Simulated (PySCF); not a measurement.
# C5H8Si: core binding energies at several levels of theory, part 2 of 4

PySCF 2.14.0. Atoms count from 0. Earlier steps stand in the parts before.

### Step 5. Core-electron binding energies: PBE0, X2C

What the job is given:

```
{"job": {"kind": "xps", "xc": "PBE0"}, "charge": 0, "multiplicity": 1}
C      2.190309    -0.066595     0.533638
Si     0.393384    -0.087533     1.078778
C     -0.638432     1.356682     0.467420
C     -1.628438     0.839161    -0.290721
C     -1.656504    -0.633631    -0.446589
C     -0.687470    -1.332917     0.181107
H      2.258543     0.065925    -0.556380
H      2.687500    -1.011716     0.801921
H      2.738971     0.755428     1.018805
H      0.321064    -0.246672     2.567034
H     -0.536296     2.430816     0.636417
H     -2.393607     1.448439    -0.785646
H     -2.443697    -1.097024    -1.052701
H     -0.628293    -2.422072     0.125815
```

Method: delta-SCF UKS PBE0, pcX-2 on the ionised atom, pcseg-1 elsewhere, spin-free X2C.

What it wrote:

```text
ground state, core basis on atom 0 (C), 159 functions
  cycle   1  E = -484.99257137  |g| = 4.16e-01
  cycle   2  E = -484.98163833  |g| = 4.64e-01
  cycle   3  E = -485.03806247  |g| = 6.66e-02
  cycle   4  E = -485.03888364  |g| = 3.91e-02
  cycle   5  E = -485.03929422  |g| = 4.40e-03
  cycle   6  E = -485.03930006  |g| = 7.49e-04
  cycle   7  E = -485.03929903  |g| = 2.42e-04
  E(ground) = -485.03917766 Eh
hole in C 1s of atom 0
  cycle   1  E = -473.83015413  |g| = 1.51e+00
  cycle   2  E = -473.50558851  |g| = 1.56e+00
  cycle   3  E = -474.36461294  |g| = 2.53e-01
  cycle   4  E = -474.38346143  |g| = 1.33e-01
  cycle   5  E = -474.39291060  |g| = 3.46e-02
  cycle   6  E = -474.39349131  |g| = 1.03e-02
  cycle   7  E = -474.39355143  |g| = 2.03e-03
  cycle   8  E = -474.39355713  |g| = 7.91e-04
  cycle   9  E = -474.39355754  |g| = 2.90e-04
  E(ion) = -474.39342595 Eh   <S^2> = 0.7628   hole on atom = 1.000   binding energy = 289.686 eV
ground state, core basis on atom 1 (Si), 170 functions
  cycle   1  E = -485.10884638  |g| = 2.09e-01
  cycle   2  E = -485.10888385  |g| = 3.08e-02
  cycle   3  E = -485.10881295  |g| = 3.01e-02
  cycle   4  E = -485.10900326  |g| = 1.02e-02
  cycle   5  E = -485.10902892  |g| = 1.30e-03
  cycle   6  E = -485.10902817  |g| = 2.00e-04
  E(ground) = -485.10874921 Eh
hole in Si 1s of atom 1
  cycle   1  E = -416.26608517  |g| = 4.39e+00
  cycle   2  E = -416.57744497  |g| = 1.95e+00
  cycle   3  E = -417.05479414  |g| = 7.12e-01
  cycle   4  E = -417.26837109  |g| = 3.73e-01
  cycle   5  E = -417.34075025  |g| = 1.24e-01
  cycle   6  E = -417.34858272  |g| = 1.16e-02
  cycle   7  E = -417.34863955  |g| = 5.70e-03
  cycle   8  E = -417.34865789  |g| = 5.53e-04
  cycle   9  E = -417.34865737  |g| = 2.44e-04
  E(ion) = -417.34842444 Eh   <S^2> = 0.7519   hole on atom = 1.000   binding energy = 1843.852 eV
hole in Si 2p of atom 1
  cycle   1  E = -480.87726269  |g| = 1.23e+00
  cycle   2  E = -480.82270690  |g| = 1.02e+00
  cycle   3  E = -481.15639589  |g| = 3.02e-01
  cycle   4  E = -481.20031702  |g| = 1.39e-01
  cycle   5  E = -481.20999051  |g| = 3.60e-02
  cycle   6  E = -481.21065180  |g| = 5.97e-03
  cycle   7  E = -481.21067213  |g| = 1.08e-03
  cycle   8  E = -481.21067306  |g| = 3.97e-04
  E(ion) = -481.21045587 Eh   <S^2> = 0.7525   hole on atom = 1.002   binding energy = 106.078 eV
  2p3/2 = 105.885 eV   2p1/2 = 106.501 eV
ground state, core basis on atom 2 (C), 159 functions
  cycle   1  E = -485.04172516  |g| = 5.96e-02
  cycle   2  E = -485.04165701  |g| = 2.44e-02
  cycle   3  E = -485.04159832  |g| = 2.86e-02
  cycle   4  E = -485.04181675  |g| = 3.95e-03
  cycle   5  E = -485.04182298  |g| = 4.10e-04
  E(ground) = -485.04159330 Eh
hole in C 1s of atom 2
  cycle   1  E = -473.83062854  |g| = 1.52e+00
  cycle   2  E = -473.03141512  |g| = 1.87e+00
  cycle   3  E = -474.33091714  |g| = 4.04e-01
  cycle   4  E = -474.37743964  |g| = 2.66e-01
  cycle   5  E = -474.41782125  |g| = 7.58e-02
  cycle   6  E = -474.42045730  |g| = 2.28e-02
  cycle   7  E = -474.42077951  |g| = 5.47e-03
  cycle   8  E = -474.42082555  |g| = 3.00e-03
  cycle   9  E = -474.42084750  |g| = 2.02e-03
  cycle  10  E = -474.42086570  |g| = 8.05e-04
  cycle  11  E = -474.42086833  |g| = 3.53e-04
  E(ion) = -474.42062176 Eh   <S^2> = 0.7857   hole on atom = 1.000   binding energy = 289.011 eV
ground state, core basis on atom 3 (C), 159 functions
  cycle   1  E = -485.04202475  |g| = 6.12e-02
  cycle   2  E = -485.04175779  |g| = 3.90e-02
  cycle   3  E = -485.04181774  |g| = 3.54e-02
  cycle   4  E = -485.04215019  |g| = 2.07e-03
  cycle   5  E = -485.04214906  |g| = 4.07e-04
  E(ground) = -485.04185108 Eh
hole in C 1s of atom 3
  cycle   1  E = -473.80780584  |g| = 1.52e+00
  cycle   2  E = -472.93469392  |g| = 1.91e+00
  cycle   3  E = -474.28866401  |g| = 4.14e-01
  cycle   4  E = -474.33891716  |g| = 2.83e-01
  cycle   5  E = -474.38127893  |g| = 6.63e-02
  cycle   6  E = -474.38329639  |g| = 1.88e-02
  cycle   7  E = -474.38354470  |g| = 6.55e-03
  cycle   8  E = -474.38363921  |g| = 4.65e-03
  cycle   9  E = -474.38370474  |g| = 3.14e-03
  cycle  10  E = -474.38377484  |g| = 2.20e-03
  cycle  11  E = -474.38378977  |g| = 8.46e-04
  cycle  12  E = -474.38379292  |g| = 4.44e-04
  E(ion) = -474.38355097 Eh   <S^2> = 0.8063   hole on atom = 1.000   binding energy = 290.027 eV
```

Wall time 49 s (1 thread of Arm Neoverse V1, shared host); peak memory 0.65 GiB.

The holes in one table. −ε is the ground-state orbital energy:

```
       hole  stands for                                     environment  ΔSCF (eV; 2p as the shell's mean)  −ε (eV)   ⟨S²⟩
  C1s on C0          C0                      methyl carbon bonded to Si                             289.69    278.0  0.763
Si1s on Si1         Si1  silicon bonded to 3 C, H, in a 5-membered ring                            1843.85   1806.3  0.752
Si2p on Si1         Si1  silicon bonded to 3 C, H, in a 5-membered ring                             106.09     99.2  0.753
  C1s on C2      C2, C5                                       alkene CH                             289.01    278.1  0.786
  C1s on C3      C3, C4                                       alkene CH                             290.03    278.7  0.806
```

Each hole run stands for the others of its class of like atoms.

With the spin-orbit splitting: Si1 2p3/2 105.88, 2p1/2 106.50 eV. The table gives each 2p level as the mean over the whole 2p shell (two parts 2p3/2, one part 2p1/2), which differs a little from the single hole in the log.

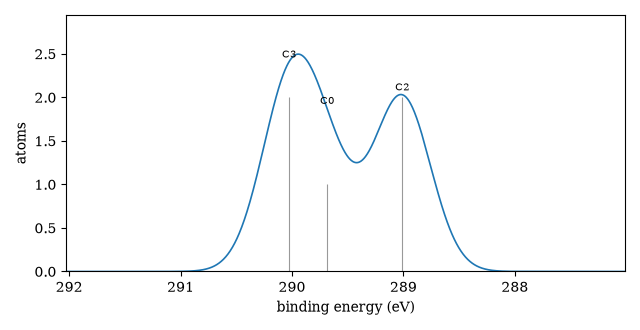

The C1s photoelectron lines, weighted by the number of atoms. Lines are broadened to a width of 0.60 eV (Gaussian).

### Step 6. Core-electron binding energies: PBE, X2C

Settings changed since step 5:

```diff
@@ -1,2 +1,2 @@
-{"job": {"kind": "xps", "xc": "PBE0"}, "charge": 0, "multiplicity": 1}
+{"job": {"kind": "xps", "xc": "PBE"}, "charge": 0, "multiplicity": 1}
 C      2.190309    -0.066595     0.533638
```

Method: delta-SCF UKS PBE, pcX-2 on the ionised atom, pcseg-1 elsewhere, spin-free X2C.

What it wrote:

```text
ground state, core basis on atom 0 (C), 159 functions
  cycle   1  E = -484.88833543  |g| = 6.06e-01
  cycle   2  E = -484.74849557  |g| = 9.23e-01
  cycle   3  E = -484.98519218  |g| = 1.28e-01
  cycle   4  E = -484.98860483  |g| = 7.13e-02
  cycle   5  E = -484.99000803  |g| = 1.35e-02
  cycle   6  E = -484.99006683  |g| = 1.87e-03
  cycle   7  E = -484.99006630  |g| = 6.89e-04
  cycle   8  E = -484.99006894  |g| = 3.39e-04
  E(ground) = -484.98987489 Eh
hole in C 1s of atom 0
  cycle   1  E = -473.79181510  |g| = 1.52e+00
  cycle   2  E = -471.81274844  |g| = 2.33e+00
  cycle   3  E = -474.17276873  |g| = 5.39e-01
  cycle   4  E = -474.24712358  |g| = 4.22e-01
  cycle   5  E = -474.33242579  |g| = 2.11e-01
  cycle   6  E = -474.35435549  |g| = 7.11e-02
  cycle   7  E = -474.35700314  |g| = 7.33e-03
  cycle   8  E = -474.35703383  |g| = 2.35e-03
  cycle   9  E = -474.35703584  |g| = 7.79e-04
  cycle  10  E = -474.35703745  |g| = 6.50e-04
  cycle  11  E = -474.35703575  |g| = 4.25e-04
  E(ion) = -474.35684259 Eh   <S^2> = 0.7605   hole on atom = 1.000   binding energy = 289.340 eV
ground state, core basis on atom 1 (Si), 170 functions
  cycle   1  E = -485.06013212  |g| = 2.68e-01
  cycle   2  E = -485.05997856  |g| = 5.10e-02
  cycle   3  E = -485.05889382  |g| = 7.52e-02
  cycle   4  E = -485.06014711  |g| = 3.07e-02
  cycle   5  E = -485.06038966  |g| = 3.88e-03
  cycle   6  E = -485.06039274  |g| = 8.76e-04
  cycle   7  E = -485.06039361  |g| = 1.43e-04
  E(ground) = -485.06000197 Eh
hole in Si 1s of atom 1
  cycle   1  E = -416.25069829  |g| = 4.42e+00
  cycle   2  E = -415.83768348  |g| = 2.50e+00
  cycle   3  E = -416.27073742  |g| = 1.29e+00
  cycle   4  E = -416.98675621  |g| = 7.58e-01
  cycle   5  E = -417.28014686  |g| = 3.42e-01
  cycle   6  E = -417.34088806  |g| = 4.90e-02
  cycle   7  E = -417.34187318  |g| = 2.87e-02
  cycle   8  E = -417.34234318  |g| = 3.65e-03
  cycle   9  E = -417.34234712  |g| = 2.04e-03
  cycle  10  E = -417.34234941  |g| = 7.40e-04
  cycle  11  E = -417.34235007  |g| = 4.40e-04
  E(ion) = -417.34202544 Eh   <S^2> = 0.7514   hole on atom = 1.000   binding energy = 1842.700 eV
hole in Si 2p of atom 1
  cycle   1  E = -480.83792834  |g| = 1.24e+00
  cycle   2  E = -480.34729254  |g| = 1.43e+00
  cycle   3  E = -480.97723989  |g| = 5.65e-01
  cycle   4  E = -481.12442344  |g| = 2.98e-01
  cycle   5  E = -481.17026143  |g| = 8.60e-02
  cycle   6  E = -481.17391728  |g| = 2.40e-02
  cycle   7  E = -481.17424877  |g| = 2.94e-03
  cycle   8  E = -481.17425250  |g| = 1.81e-03
  cycle   9  E = -481.17425458  |g| = 3.74e-04
  E(ion) = -481.17394913 Eh   <S^2> = 0.7516   hole on atom = 1.002   binding energy = 105.745 eV
  2p3/2 = 105.550 eV   2p1/2 = 106.173 eV
ground state, core basis on atom 2 (C), 159 functions
  cycle   1  E = -484.99198771  |g| = 7.51e-02
  cycle   2  E = -484.99135439  |g| = 5.22e-02
  cycle   3  E = -484.99052156  |g| = 7.45e-02
  cycle   4  E = -484.99211919  |g| = 1.34e-02
  cycle   5  E = -484.99217080  |g| = 2.20e-03
  cycle   6  E = -484.99217287  |g| = 7.37e-04
  cycle   7  E = -484.99217267  |g| = 3.28e-04
  E(ground) = -484.99184523 Eh
hole in C 1s of atom 2
  cycle   1  E = -473.79467309  |g| = 1.53e+00
  cycle   2  E = -472.13028796  |g| = 2.32e+00
  cycle   3  E = -474.18096536  |g| = 5.91e-01
  cycle   4  E = -474.16751955  |g| = 5.75e-01
  cycle   5  E = -474.37149551  |g| = 1.56e-01
  cycle   6  E = -474.38164697  |g| = 7.55e-02
  cycle   7  E = -474.38472043  |g| = 1.87e-02
  cycle   8  E = -474.38490557  |g| = 6.23e-03
  cycle   9  E = -474.38492656  |g| = 1.49e-03
  cycle  10  E = -474.38492827  |g| = 7.99e-04
  cycle  11  E = -474.38492821  |g| = 4.84e-04
  E(ion) = -474.38458956 Eh   <S^2> = 0.7728   hole on atom = 1.000   binding energy = 288.638 eV
ground state, core basis on atom 3 (C), 159 functions
  cycle   1  E = -484.99228341  |g| = 7.59e-02
  cycle   2  E = -484.99113289  |g| = 6.95e-02
  cycle   3  E = -484.99089311  |g| = 7.41e-02
  cycle   4  E = -484.99244130  |g| = 8.44e-03
  cycle   5  E = -484.99246127  |g| = 2.38e-03
  cycle   6  E = -484.99246121  |g| = 6.68e-04
  cycle   7  E = -484.99246271  |g| = 1.54e-04
  E(ground) = -484.99205870 Eh
hole in C 1s of atom 3
  cycle   1  E = -473.77338077  |g| = 1.53e+00
  cycle   2  E = -471.56824788  |g| = 2.49e+00
  cycle   3  E = -474.02557479  |g| = 6.98e-01
  cycle   4  E = -474.07321085  |g| = 6.75e-01
  cycle   5  E = -474.32210573  |g| = 2.15e-01
  cycle   6  E = -474.34337913  |g| = 1.04e-01
  cycle   7  E = -474.34939075  |g| = 2.84e-02
  cycle   8  E = -474.34975006  |g| = 1.38e-02
  cycle   9  E = -474.34985342  |g| = 2.62e-03
  cycle  10  E = -474.34986115  |g| = 1.18e-03
  cycle  11  E = -474.34986550  |g| = 5.76e-04
  cycle  12  E = -474.34986565  |g| = 3.46e-04
  E(ion) = -474.34953165 Eh   <S^2> = 0.7776   hole on atom = 1.000   binding energy = 289.598 eV
```

It took 26 s on 1 thread of Arm Neoverse V1, shared host; peak memory 0.56 GiB.

Binding energies by hole, beside the orbital energy of the ground state; the difference holds orbital relaxation and, for a density functional, its self-interaction error:

```csv
hole,stands for,environment,ΔSCF (eV; 2p as the shell's mean),−ε (eV),⟨S²⟩
C1s on C0,C0,methyl carbon bonded to Si,289.34,268.8,0.761
Si1s on Si1,Si1,"silicon bonded to 3 C, H, in a 5-membered ring",1842.70,1783.1,0.751
Si2p on Si1,Si1,"silicon bonded to 3 C, H, in a 5-membered ring",105.76,93.7,0.752
C1s on C2,"C2, C5",alkene CH,288.64,268.8,0.773
C1s on C3,"C3, C4",alkene CH,289.60,269.4,0.778
```

Each hole run stands for the others of its class of like atoms.

With the spin-orbit splitting: Si1 2p3/2 105.55, 2p1/2 106.17 eV. The table gives each 2p level as the mean over the whole 2p shell (two parts 2p3/2, one part 2p1/2), which differs a little from the single hole in the log.

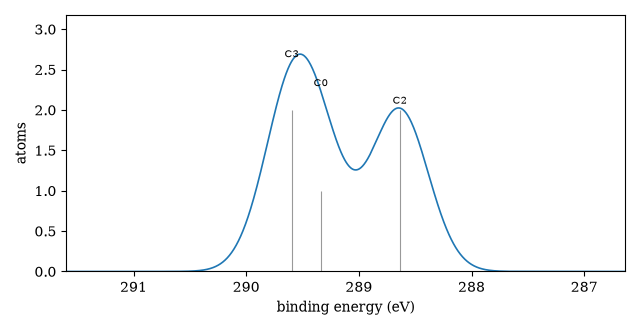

The C1s photoelectron lines, weighted by the number of atoms. Lines are broadened to a width of 0.60 eV (Gaussian).

### Step 7. X-ray photoelectron lines: HF, X2C

Settings changed since step 6:

```diff
@@ -1,2 +1,2 @@
-{"job": {"kind": "xps", "xc": "PBE"}, "charge": 0, "multiplicity": 1}
+{"job": {"kind": "xps", "xc": "HF"}, "charge": 0, "multiplicity": 1}
 C      2.190309    -0.066595     0.533638
```

Level: delta-SCF UKS HF, pcX-2 on the ionised atom, pcseg-1 elsewhere, spin-free X2C.

What it wrote:

```text
ground state, core basis on atom 0 (C), 159 functions
  cycle   1  E = -483.40270139  |g| = 3.97e-01
  cycle   2  E = -483.46562369  |g| = 1.30e-01
  cycle   3  E = -483.47125731  |g| = 7.22e-02
  cycle   4  E = -483.47280314  |g| = 8.63e-03
  cycle   5  E = -483.47284124  |g| = 2.88e-03
  cycle   6  E = -483.47284617  |g| = 7.92e-04
  cycle   7  E = -483.47284670  |g| = 1.68e-04
  E(ground) = -483.47284670 Eh
hole in C 1s of atom 0
  cycle   1  E = -472.25778497  |g| = 1.49e+00
  cycle   2  E = -472.62354381  |g| = 7.58e-01
  cycle   3  E = -472.81305429  |g| = 9.78e-02
  cycle   4  E = -472.81719098  |g| = 2.16e-02
  cycle   5  E = -472.81771306  |g| = 1.42e-02
  cycle   6  E = -472.81805372  |g| = 7.67e-03
  cycle   7  E = -472.81818436  |g| = 2.80e-03
  cycle   8  E = -472.81819738  |g| = 1.02e-03
  cycle   9  E = -472.81819940  |g| = 3.56e-04
  E(ion) = -472.81819940 Eh   <S^2> = 0.7839   hole on atom = 1.000   binding energy = 289.928 eV
ground state, core basis on atom 1 (Si), 170 functions
  cycle   1  E = -483.54416120  |g| = 7.33e-02
  cycle   2  E = -483.54439456  |g| = 8.07e-03
  cycle   3  E = -483.54440849  |g| = 2.86e-03
  cycle   4  E = -483.54441082  |g| = 8.44e-04
  cycle   5  E = -483.54441114  |g| = 3.18e-04
  E(ground) = -483.54441114 Eh
hole in Si 1s of atom 1
  cycle   1  E = -414.61661588  |g| = 4.32e+00
  cycle   2  E = -415.54439664  |g| = 1.03e+00
  cycle   3  E = -415.66579345  |g| = 1.23e-01
  cycle   4  E = -415.67169888  |g| = 4.48e-02
  cycle   5  E = -415.67276961  |g| = 9.68e-03
  cycle   6  E = -415.67284319  |g| = 3.71e-03
  cycle   7  E = -415.67286522  |g| = 1.75e-03
  cycle   8  E = -415.67287430  |g| = 9.62e-04
  cycle   9  E = -415.67287789  |g| = 6.14e-04
  cycle  10  E = -415.67287959  |g| = 4.87e-04
  E(ion) = -415.67287959 Eh   <S^2> = 0.7549   hole on atom = 1.000   binding energy = 1846.878 eV
hole in Si 2p of atom 1
  cycle   1  E = -479.32769630  |g| = 1.21e+00
  cycle   2  E = -479.60351433  |g| = 4.38e-01
  cycle   3  E = -479.65140518  |g| = 5.76e-02
  cycle   4  E = -479.65303569  |g| = 2.72e-02
  cycle   5  E = -479.65348935  |g| = 7.43e-03
  cycle   6  E = -479.65356148  |g| = 3.72e-03
  cycle   7  E = -479.65359155  |g| = 1.76e-03
  cycle   8  E = -479.65360167  |g| = 8.49e-04
  cycle   9  E = -479.65360431  |g| = 5.98e-04
  cycle  10  E = -479.65360587  |g| = 5.13e-04
  cycle  11  E = -479.65360780  |g| = 4.40e-04
  E(ion) = -479.65360780 Eh   <S^2> = 0.7593   hole on atom = 1.002   binding energy = 105.874 eV
  2p3/2 = 105.667 eV   2p1/2 = 106.261 eV
ground state, core basis on atom 2 (C), 159 functions
  cycle   1  E = -483.47605711  |g| = 2.89e-02
  cycle   2  E = -483.47617573  |g| = 5.21e-03
  cycle   3  E = -483.47618439  |g| = 2.52e-03
  cycle   4  E = -483.47618628  |g| = 5.09e-04
  cycle   5  E = -483.47618645  |g| = 1.64e-04
  E(ground) = -483.47618645 Eh
hole in C 1s of atom 2
  cycle   1  E = -472.25734295  |g| = 1.50e+00
  cycle   2  E = -472.53875961  |g| = 9.38e-01
  cycle   3  E = -472.84088010  |g| = 1.29e-01
  cycle   4  E = -472.85003833  |g| = 3.66e-02
  cycle   5  E = -472.85145982  |g| = 2.17e-02
  cycle   6  E = -472.85273452  |g| = 1.35e-02
  cycle   7  E = -472.85346669  |g| = 1.03e-02
  cycle   8  E = -472.85393017  |g| = 8.80e-03
  cycle   9  E = -472.85452185  |g| = 7.42e-03
  cycle  10  E = -472.85506436  |g| = 6.84e-03
  cycle  11  E = -472.85546935  |g| = 6.46e-03
  cycle  12  E = -472.85614809  |g| = 5.49e-03
  cycle  13  E = -472.85687415  |g| = 2.65e-03
  cycle  14  E = -472.85683854  |g| = 1.91e-03
  cycle  15  E = -472.85689006  |g| = 5.59e-04
  cycle  16  E = -472.85689076  |g| = 2.75e-04
  E(ion) = -472.85689076 Eh   <S^2> = 1.1418   hole on atom = 1.000   binding energy = 288.966 eV
ground state, core basis on atom 3 (C), 159 functions
  cycle   1  E = -483.47604803  |g| = 2.84e-02
  cycle   2  E = -483.47614094  |g| = 7.80e-03
  cycle   3  E = -483.47615332  |g| = 4.23e-03
  cycle   4  E = -483.47615779  |g| = 4.46e-04
  E(ground) = -483.47615779 Eh
hole in C 1s of atom 3
  cycle   1  E = -472.22628648  |g| = 1.50e+00
  cycle   2  E = -472.50210447  |g| = 9.28e-01
  cycle   3  E = -472.79389917  |g| = 1.48e-01
  cycle   4  E = -472.80484733  |g| = 4.73e-02
  cycle   5  E = -472.80662070  |g| = 2.48e-02
  cycle   6  E = -472.80831087  |g| = 1.89e-02
  cycle   7  E = -472.80986074  |g| = 1.64e-02
  cycle   8  E = -472.81142831  |g| = 1.54e-02
  cycle   9  E = -472.81333232  |g| = 1.37e-02
  cycle  10  E = -472.81528295  |g| = 1.24e-02
  cycle  11  E = -472.81632860  |g| = 1.16e-02
  cycle  12  E = -472.81769142  |g| = 9.66e-03
  cycle  13  E = -472.81908200  |g| = 4.37e-03
  cycle  14  E = -472.81911528  |g| = 2.63e-03
  cycle  15  E = -472.81906191  |g| = 3.06e-03
  cycle  16  E = -472.81914060  |g| = 8.88e-04
  cycle  17  E = -472.81914440  |g| = 2.79e-04
  E(ion) = -472.81914440 Eh   <S^2> = 1.3920   hole on atom = 1.000   binding energy = 289.992 eV
```

It took 32 s on 1 thread of Arm Neoverse V1, shared host; peak memory 0.55 GiB.

Binding energies by hole, beside the orbital energy of the ground state; the difference holds orbital relaxation and, for a density functional, its self-interaction error:

| hole | stands for | environment | ΔSCF (eV; 2p as the shell's mean) | −ε (eV) | ⟨S²⟩ |
| --- | --- | --- | --- | --- | --- |
| C1s on C0 | C0 | methyl carbon bonded to Si | 289.93 | 305.2 | 0.784 |
| Si1s on Si1 | Si1 | silicon bonded to 3 C, H, in a 5-membered ring | 1846.88 | 1875.6 | 0.755 |
| Si2p on Si1 | Si1 | silicon bonded to 3 C, H, in a 5-membered ring | 105.87 | 114.7 | 0.759 |
| C1s on C2 | C2, C5 | alkene CH | 288.97 (doubtful) | 305.3 | 1.142 |
| C1s on C3 | C3, C4 | alkene CH | 289.99 (doubtful) | 306.1 | 1.392 |

Each hole run stands for the others of its class of like atoms.

Doubtful: the ion did not converge, its hole moved, or its ⟨S²⟩ is well above 0.75.

With the spin-orbit splitting: Si1 2p3/2 105.67, 2p1/2 106.26 eV. The table gives each 2p level as the mean over the whole 2p shell (two parts 2p3/2, one part 2p1/2), which differs a little from the single hole in the log.

(Continued in part 3 of 4.)
